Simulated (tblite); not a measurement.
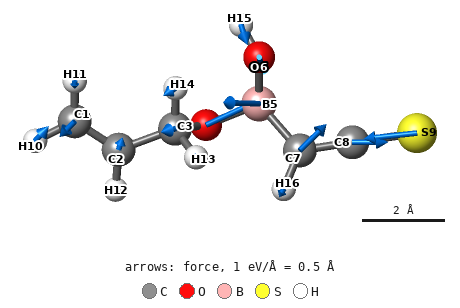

Starting geometry of C$_{5}$H$_{7}$BO$_{2}$S with the computed forces as blue arrows. A ball-and-stick model, seen face on.

The calculation used GFN2-xTB geometry optimisation, gas phase (tblite 0.8.0). 

> What follows when this structure is relaxed?

It isn't relaxed: the largest force vector, on an O atom, is 3.11 eV/Å. The final displacements have little in common with the starting forces (cosine between the two patterns 0.24). The largest move after the best rigid fit is that of an H atom, 2.03 Å. By element the largest moves are H 2.03 Å, O 2.01 Å, S 1.80 Å, C 1.05 Å, B 0.89 Å. Some distances before and after: B–O 1.492 → 1.362 Å, B–O 1.457 → 1.353 Å, C–S 1.611 → 1.554 Å, C–H 1.112 → 1.076 Å. Bond angles that change, for instance: C–O–B 103.3° → 123.5°, O–B–O 118.9° → 125.8°, C–C–H 116.2° → 121.9°. Among other motions, groups turn about C–O by about 120°. The energy falls by 40.2 kcal/mol in 215 geometry steps.

Run time: the GFN2-xTB geometry optimisation behind this (16 atoms in its input) took 1.3 s (wall time) on one thread of Arm Neoverse V2, with a peak memory of 0.18 GiB. The host was shared with other jobs.
